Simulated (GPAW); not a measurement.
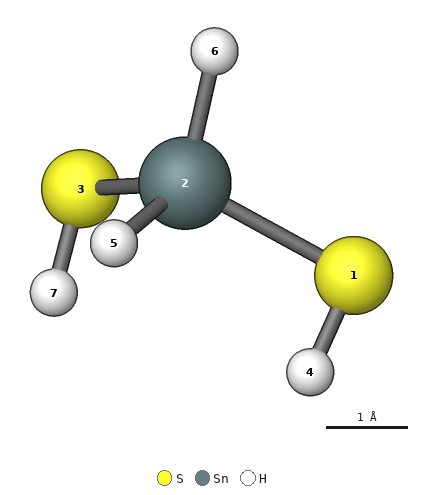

The structure (ball-and-stick view, seen at a tilt; atoms are numbered from 1 in the order of the input). Sticks mark near contacts.

# Run report: SnH₄S₂, solvation calculation (part 1 of 2)

The run: solvation calculation of SnH₄S₂. Method and program: OLYP/dzp, RKS, scalar-relativistic datasets, Held-Walter continuum solvent water (GPAW 26.7.0).

The geometry comes from this level: PBE0-D4/def2-TZVP. Figures and captions count atoms from 1; the log counts them from 0 in places.

Input (solv.py):
```python
import numpy as np
from ase.io import read
from ase.units import Debye, kcal, mol
from gpaw import GPAW, setup_paths
from gpaw.atom.configurations import parameters
from gpaw.atom.generator import Generator
from gpaw.solvation import SolvationGPAW, get_HW14_water_kwargs

# Geometry
system = read("molecule.sdf")
system.center(vacuum=5.0)

# PAW datasets for this functional
for symbol in ["H", "S", "Sn"]:
    Generator(symbol, xcname="GGA_X_OPTX+GGA_C_LYP", scalarrel=True, nofiles=True, txt=None).run(**parameters[symbol])
setup_paths.insert(0, ".")

# GPAW settings
calculator = GPAW(mode="lcao",
                  h=0.2,
                  basis="dzp",
                  xc="GGA_X_OPTX+GGA_C_LYP",
                  legacy_gpaw=True,
                  maxiter=100,
                  txt="-")
system.calc = calculator
e_gas = system.get_potential_energy()
mu_gas = np.linalg.norm(system.get_dipole_moment()) / Debye

solvent = get_HW14_water_kwargs()
calculator = SolvationGPAW(mode="lcao",
                           basis="dzp",
                           h=0.2,
                           xc="GGA_X_OPTX+GGA_C_LYP",
                           maxiter=100,
                           txt="-",
                           **solvent)
system.calc = calculator
e_sol = system.get_potential_energy()
mu_sol = np.linalg.norm(system.get_dipole_moment()) / Debye
dg = (e_sol - e_gas) / (kcal / mol)
print(f"Solvation free energy   {dg:.2f} kcal/mol")
print(f'Dipole {mu_gas:.3f} D in gas, {mu_sol:.3f} D in solution')
```

File molecule.sdf:
```

     RDKit          3D

  7  6  0  0  0  0  0  0  0  0999 V2000
   -2.0221   -0.4877   -0.5195 S   0  0  0  0  0  0  0  0  0  0  0  0
   -0.0519    0.5622    0.3662 Sn  0  0  0  0  0  4  0  0  0  0  0  0
    1.5785   -1.0436    1.0944 S   0  0  0  0  0  0  0  0  0  0  0  0
   -1.4800   -0.6585   -1.7364 H   0  0  0  0  0  0  0  0  0  0  0  0
    0.6318    1.5324   -0.8565 H   0  0  0  0  0  0  0  0  0  0  0  0
   -0.5326    1.3989    1.7637 H   0  0  0  0  0  0  0  0  0  0  0  0
    1.9375   -1.3718   -0.1576 H   0  0  0  0  0  0  0  0  0  0  0  0
  2  1  1  0
  3  2  1  0
  4  1  1  0
  5  2  1  0
  6  2  1  0
  7  3  1  0
M  END
$$$$
```

Run on 1 thread of Intel Xeon (Sapphire Rapids), 64 GiB of memory available, shared host.

Run as:
```bash
python solv.py > solv.log
```

Output:
```
___ ___ ___ _ _ _
 |   |   |_  | | | |
 | | | | | . | | | |
 |__ |  _|___|_____|  26.7.0
 |___|_|

units:  Angstrom and eV
cores:  1
OpenMP: False

Versions:
  Python: 3.12.14
  ASE:    3.29.0
  Numpy:  2.5.5
  Scipy:  1.18.1
  Libxc:  7.0.0

        _gpaw.cpython-312-x86_64-linux-gnu.so

Input parameters:
  basis: dzp
  h: 0.2
  maxiter: 100
  mode: lcao
  xc: GGA_X_OPTX+GGA_C_LYP

System changes: positions, numbers, cell, pbc, initial_charges, initial_magmoms

Initialize ...

species:
  S:
    name:    Sulfur
    Z:       16.0
    valence: 6
    core:    10
    charge:  0.0  # [|e|]
    file:    S.GGA_X_OPTX+GGA_C_LYP
    compensation charges:
      type: gauss
      rc: 0.24  # [Å]
      lmax: 2
    cutoffs:
      filter: 1.77  # [Å]
      core: 1.62  # [Å]
    projectors
    | kind |    occ | energy [eV] | rcut [Å] |
    |------|--------|-------------|----------|
    |   3s |  2.000 |     -17.189 |    0.974 |
    |   3p |  4.000 |      -6.908 |    0.979 |
    |    s |        |      10.022 |    0.974 |
    |    p |        |      20.303 |    0.979 |
    |    d |        |       0.000 |    0.900 |

    LCAO basis set for S:
      Name: dzp
      File: S.dzp.basis.gz
      Number of radial functions: 5
      Number of spherical harmonics: 13
        l=0, rc=5.5156 Bohr: 3s-sz confined orbital
        l=1, rc=6.9375 Bohr: 3p-sz confined orbital
        l=0, rc=3.0469 Bohr: 3s-dz split-valence wave
        l=1, rc=3.9375 Bohr: 3p-dz split-valence wave
        l=2, rc=6.9375 Bohr: d-type Gaussian polarization
      Number of RI-basis functions 0

  Sn:
    name:    Tin
    Z:       50.0
    valence: 14
    core:    36
    charge:  0.0  # [|e|]
    file:    Sn.GGA_X_OPTX+GGA_C_LYP
    compensation charges:
      type: gauss
      rc: 0.38  # [Å]
      lmax: 2
    cutoffs:
      filter: 2.23  # [Å]
      core: 2.35  # [Å]
    projectors
    | kind |    occ | energy [eV] | rcut [Å] |
    |------|--------|-------------|----------|
    |   5s |  2.000 |     -10.315 |    1.201 |
    |   5p |  2.000 |      -3.448 |    1.270 |
    |   4d | 10.000 |     -26.134 |    1.185 |
    |    s |        |      16.897 |    1.201 |
    |    p |        |      23.763 |    1.270 |
    |    d |        |       1.078 |    1.185 |

    LCAO basis set for Sn:
      Name: dzp
      File: Sn.dzp.basis.gz
      Number of radial functions: 7
      Number of spherical harmonics: 23
        l=0, rc=7.1250 Bohr: 5s-sz confined orbital
        l=1, rc=9.5469 Bohr: 5p-sz confined orbital
        l=2, rc=4.0625 Bohr: 4d-sz confined orbital
        l=0, rc=4.1250 Bohr: 5s-dz split-valence wave
        l=1, rc=5.6719 Bohr: 5p-dz split-valence wave
        l=2, rc=2.5938 Bohr: 4d-dz split-valence wave
        l=2, rc=9.5469 Bohr: d-type Gaussian polarization
      Number of RI-basis functions 0

  H:
    name:    Hydrogen
    Z:       1.0
    valence: 1
    core:    0
    charge:  0.0  # [|e|]
    file:    H.GGA_X_OPTX+GGA_C_LYP
    compensation charges:
      type: gauss
      rc: 0.15  # [Å]
      lmax: 2
    cutoffs:
      filter: 0.85  # [Å]
      core: 0.53  # [Å]
    projectors
    | kind |    occ | energy [eV] | rcut [Å] |
    |------|--------|-------------|----------|
    |   1s |  1.000 |      -6.487 |    0.476 |
    |    s |        |      20.724 |    0.476 |
    |    p |        |       0.000 |    0.476 |

    LCAO basis set for H:
      Name: dzp
      File: H.dzp.basis.gz
      Number of radial functions: 3
      Number of spherical harmonics: 5
        l=0, rc=6.4219 Bohr: 1s-sz confined orbital
        l=0, rc=3.6094 Bohr: 1s-dz split-valence wave
        l=1, rc=6.4219 Bohr: p-type Gaussian polarization
      Number of RI-basis functions 0

Reference energy: -189852.721954  # eV

Spin-paired calculation

Convergence criteria:
 Maximum [total energy] change in last 3 cyles: 0.0005 eV / valence electron
 Maximum integral of absolute [dens]ity change: 0.0001 electrons / valence electron
 Maximum integral of absolute [eigenst]ate change: 4e-08 eV^2 / valence electron
 Maximum number of scf [iter]ations: 100
 (Square brackets indicate name in SCF output, whereas a 'c' in
 the SCF output indicates the quantity has converged.)

Symmetries present (total): 1

  ( 1  0  0)
  ( 0  1  0)
  ( 0  0  1)

1 k-point (Gamma)
1 k-point in the irreducible part of the Brillouin zone
       k-points in crystal coordinates                weights
   0:     0.00000000    0.00000000    0.00000000          1/1

Wave functions: LCAO
  Diagonalizer: Serial LAPACK
  Atomic Correction: dense with blas
  Data-type: float

Occupation numbers: # Zero width

Eigensolver
   LCAO using direct dense diagonalizer

Densities:
  Coarse grid: 68*64*68 grid
  Fine grid: 136*128*136 grid
  Total Charge: 0.000000

Density mixing:
  Method: separate
  Backend: msr1
  Linear mixing parameter: 0.05
  old densities: 10
  Width of damping distribution: 1.1
  Damping of long wavelength oscillations: 1  # (no daming)

Hamiltonian:
  XC and Coulomb potentials evaluated on a 136*128*136 grid
  Using the GGA_X_OPTX+GGA_C_LYP Exchange-Correlation functional
  Interpolation: tri-quintic (5. degree polynomial)
  Poisson solver: FastPoissonSolver using
    Stencil: 6*3+1=19 point O(h^6) finite-difference Laplacian
    FFT axes: []
    FST axes: [np.int64(1), np.int64(0), np.int64(2)]

XC parameters: GGA_X_OPTX+GGA_C_LYP with 2 nearest neighbor stencil

Memory estimate:
  Process memory now: 368.71 MiB
  Calculator: 159.51 MiB
    Density: 110.29 MiB
      Arrays: 57.29 MiB
      Localized functions: 9.85 MiB
      Mixer: 43.15 MiB
    Hamiltonian: 38.24 MiB
      Arrays: 37.48 MiB
      XC: 0.00 MiB
      Poisson: 0.00 MiB
      vbar: 0.77 MiB
    Wavefunctions: 10.97 MiB
      C [qnM]: 0.01 MiB
      S, T [2 x qmm]: 0.07 MiB
      P [aqMi]: 0.00 MiB
      BasisFunctions: 10.89 MiB
      Eigensolver: 0.00 MiB

Total number of cores used: 1

Number of atoms: 7
Number of atomic orbitals: 69
Number of bands in calculation: 21
Number of valence electrons: 30
Bands to converge: occupied

... initialized

Initializing position-dependent things.

Density initialized from atomic densities
         .---------------------------------.
        /|                                 |
       / |                                 |
      /  |                                 |
     /   |                                 |
    /    |                                 |
   /     |                                 |
  /      |                                 |
 *       |                                 |
 |       |            H                    |
 |       |                                 |
 |       |                                 |
 |       |            Sn S                 |
 |       |               H                 |
 |       |       S        H                |
 |       |        H                        |
 |       |                                 |
 |       .---------------------------------.
 |      /                                 /
 |     /                                 /
 |    /                                 /
 |   /                                 /
 |  /                                 /
 | /                                 /
 |/                                 /
 *---------------------------------*

Atomic positions and initial magnetic moments

Positions:
   0 S      5.000000    5.884100    6.216900    ( 0.0000,  0.0000,  0.0000)
   1 Sn     6.970200    6.934000    7.102600    ( 0.0000,  0.0000,  0.0000)
   2 S      8.600600    5.328200    7.830800    ( 0.0000,  0.0000,  0.0000)
   3 H      5.542100    5.713300    5.000000    ( 0.0000,  0.0000,  0.0000)
   4 H      7.653900    7.904200    5.879900    ( 0.0000,  0.0000,  0.0000)
   5 H      6.489500    7.770700    8.500100    ( 0.0000,  0.0000,  0.0000)
   6 H      8.959600    5.000000    6.578800    ( 0.0000,  0.0000,  0.0000)

Unit cell:
           periodic     x           y           z      points  spacing
  1. axis:    no    13.959600    0.000000    0.000000    68     0.2053
  2. axis:    no     0.000000   12.904200    0.000000    64     0.2016
  3. axis:    no     0.000000    0.000000   13.500100    68     0.1985

  Lengths:  13.959600  12.904200  13.500100
  Angles:   90.000000  90.000000  90.000000

Effective grid spacing dv^(1/3) = 0.2018

iter:   1 00:00:04   -24.088822        c
iter:   2 00:00:04   -23.903714        c -0.92
iter:   3 00:00:05   -23.023812        c -0.95
iter:   4 00:00:06   -23.015608        c -1.76
iter:   5 00:00:07   -23.014223c       c -2.18
iter:   6 00:00:08   -23.014108c       c -2.89
iter:   7 00:00:09   -23.014083c       c -3.28
iter:   8 00:00:10   -23.014082c       c -4.03c

Converged after 8 iterations.

Dipole moment: (0.116534, 0.193510, -0.224208) |e|*Ang

Energy contributions relative to reference atoms: (reference = -189852.721954)

Kinetic:        +39.392704
Potential:      -39.452647
External:        +0.000000
XC:             -23.078974
Entropy (-ST):   +0.000000
Local:           +0.124834
SIC:             +0.000000
--------------------------
Free energy:    -23.014082
Extrapolated:   -23.014082

 Band  Eigenvalues  Occupancy
    0    -26.67466    2.00000
    1    -26.65823    2.00000
    2    -26.60710    2.00000
    3    -26.54692    2.00000
    4    -26.53687    2.00000
    5    -17.84255    2.00000
    6    -17.44802    2.00000
    7    -12.45584    2.00000
    8     -9.70883    2.00000
    9     -9.68608    2.00000
   10     -8.08688    2.00000
   11     -7.66064    2.00000
   12     -7.38078    2.00000
   13     -5.82437    2.00000
   14     -5.61278    2.00000
   15     -1.24222    0.00000
   16     -0.06896    0.00000
   17      0.05962    0.00000
   18      0.68575    0.00000
   19      0.78535    0.00000
   20      1.34850    0.00000

Fermi level: -3.42750

Gap: 4.371 eV
Transition (v -> c):
  (s=0, k=0, n=14, [0.00, 0.00, 0.00]) -> (s=0, k=0, n=15, [0.00, 0.00, 0.00])
No difference between direct/indirect transitions

  ___ ___ ___ _ _ _
 |   |   |_  | | | |
 | | | | | . | | | |
 |__ |  _|___|_____|  26.7.0
 |___|_|

units:  Angstrom and eV
cores:  1
OpenMP: False

Versions:
  Python: 3.12.14
  ASE:    3.29.0
  Numpy:  2.5.5
  Scipy:  1.18.1
  Libxc:  7.0.0

        _gpaw.cpython-312-x86_64-linux-gnu.so

Input parameters:
  basis: dzp
  h: 0.2
  maxiter: 100
  mode: lcao
  xc: GGA_X_OPTX+GGA_C_LYP

Implicit solvation parameters:
Cavity:  EffectivePotentialCavity
  Surface Calculator: GradientSurface with 3 nn
  Volume Calculator: None
  EffectivePotentialCavity
    Potential: Power12Potential
      u0: 0.18eV
      pbc_cutoff: 1e-06
      tiny: 1e-10
    temperature: 298.15K
Dielectric:
  Type: LinearDielectric
  Solvent dielectric constant: 78.36
Interaction: SurfaceInteraction
  subscript: surf
  Surface_tension: 0.0011484376791625194 eV/(Angstrom^2)

Timing:                              incl.     excl.
```

Timing: the GPAW run behind this (7 atoms in its input) needed 64 s (wall time) on one thread of Intel Xeon Platinum 8488C (Sapphire Rapids). The machine was shared with other jobs, which can slow a run.
